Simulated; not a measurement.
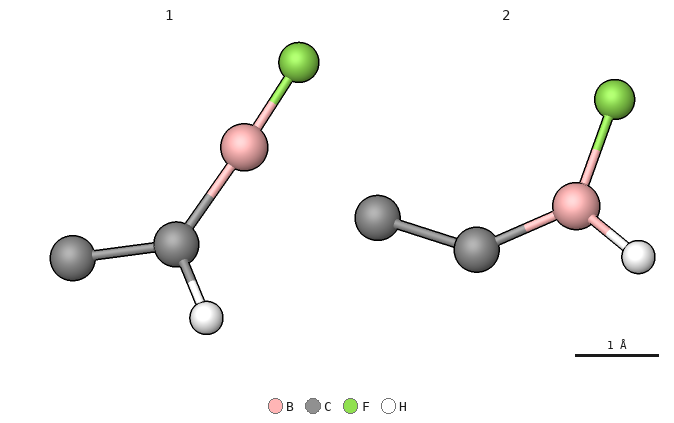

Two geometries of C2HBF (charge +1), drawn at one scale. One is the start of a relaxation, the other its converged end. The picture is a ball-and-stick view, seen at a tilt.

Theory: RKS PBE-D4/def2-SVP. Settings: force threshold 0.03 eV/Å; at most 250 steps.

### Which geometry has the lower energy?

Structure 1 is the relaxed one. The largest move after the best rigid fit is that of the H atom, 1.37 Å. By element the largest moves are H 1.37 Å, B 0.78 Å, C 0.74 Å, F 0.53 Å. Among the contacts that change: B–H 1.150 → 2.268 Å, C–H 2.142 → 1.125 Å, B–F 1.440 → 1.244 Å, B–C 1.341 → 1.455 Å. New bonds form, among them: C–H (2.14 → 1.13 Å). Bonds break, among them: B–H (1.15 → 2.27 Å). Bond angles that change, for instance: C–B–F 126.2° → 177.4°, B–C–C 137.3° → 125.5°. Over 12 accepted moves (13 points after the start) the energy falls by 476.7 kJ/mol. Largest force component: 10 eV/Å at the start, 0.007 eV/Å at the end. The line search rejected the trial step at point 10 of the run, counted from 0.

Time and hardware: the run behind this (5 atoms in its input) took 6 s of wall time on 2 threads of Intel Xeon 6975P-C. Command: `dft run in.yaml --threads 2 --pin off --events-out ev --progress --plain --max-ram 4352MiB`. The host was shared, and the program was a development build.
